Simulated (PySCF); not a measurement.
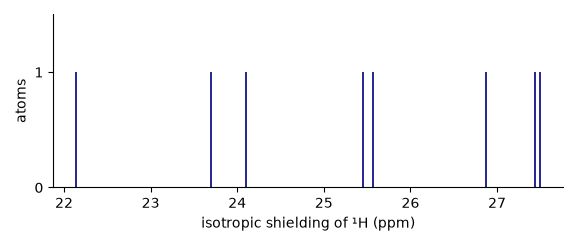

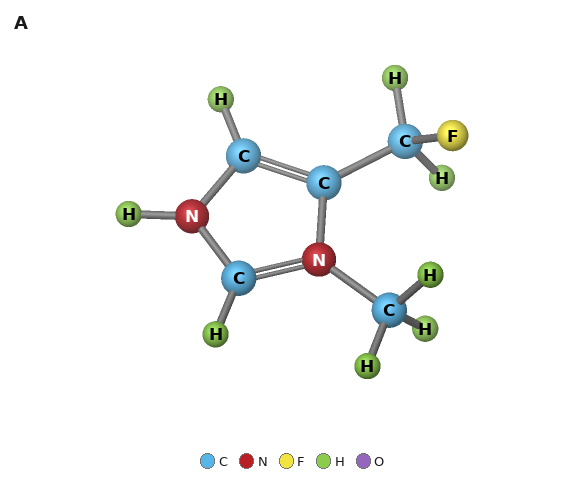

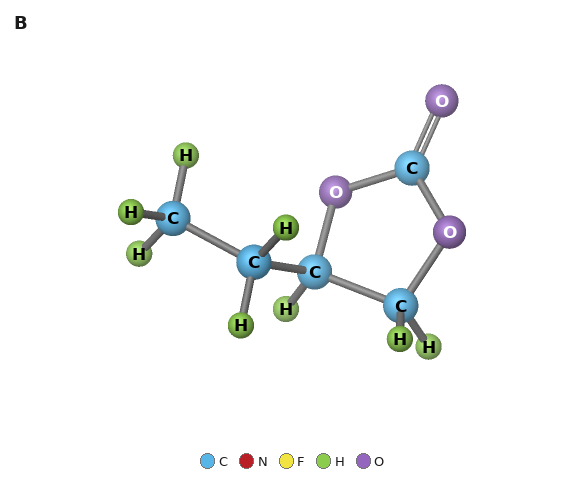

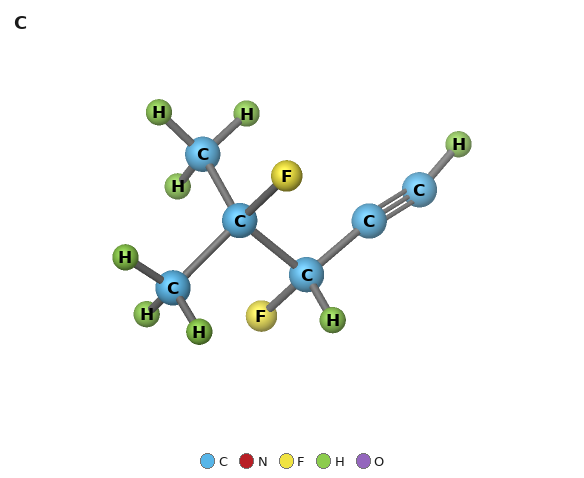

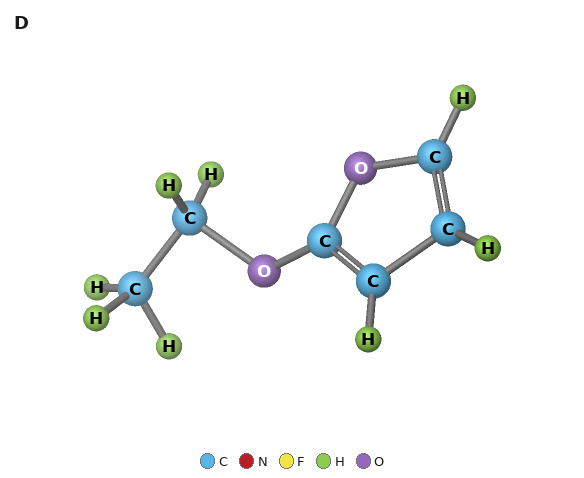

The sticks are computed shieldings of one of the molecules, for one fixed geometry (GFN2-xTB) with near-equal lines merged to their mean. Low shielding means a high chemical shift. Method: GIAO PBE0/pcSseg-1 NMR shielding, non-relativistic, gas phase (PySCF 2.14.0).

Match the spectrum to a structure.

A, `C[n+]1c[nH]cc1CF`. Its 8 H atoms give lines at 22.14, 23.70, 24.10, 25.46, 25.57, 26.87, 27.44, 27.49 ppm.

Run times: 4 timed runs behind this (PBE0/pcSseg-1 NMR shielding; inputs of 16 atoms) took 21 to 25 s of wall time each, on one thread of Arm Neoverse V2 (where recorded). Some hosts were shared with other jobs.
